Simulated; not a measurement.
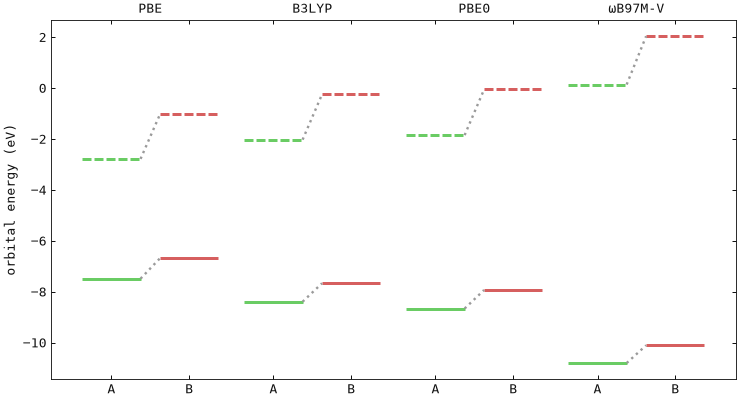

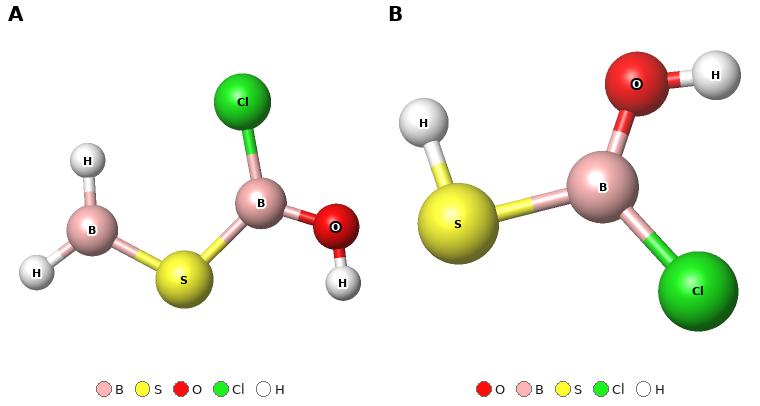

One change: A, B₂H₃SOCl (SMILES BSB(O)Cl), becomes B, BH₂SOCl (SMILES OB(S)Cl). BH₂ on S is replaced by H. HOMO (solid) and LUMO (dashed) computed in def2-TZVPP at PBE0-D4/def2-TZVP geometries, both minima by their frequencies, gas phase. Empty levels above zero depend strongly on the basis.

What does the change do to HOMO and LUMO?

PBE: the HOMO rises by 0.80 eV, the LUMO rises by 1.75 eV, and the separation goes from 4.70 to 5.66 eV. B3LYP: the HOMO rises by 0.72 eV, the LUMO rises by 1.78 eV, and the separation goes from 6.37 to 7.42 eV. PBE0: the HOMO rises by 0.73 eV, the LUMO rises by 1.79 eV, and the separation goes from 6.81 to 7.88 eV. ωB97M-V: the HOMO rises by 0.70 eV, the LUMO rises by 1.90 eV, and the separation goes from 10.94 to 12.14 eV.

Do the functionals agree on the effect?

They agree on the direction for both levels; the HOMO shift lies between 0.70 and 0.80 eV and the LUMO shift between 1.75 and 1.90 eV, while the separations themselves differ by up to 6.5 eV between functionals.

Caveats: one conformer of each flexible molecule.
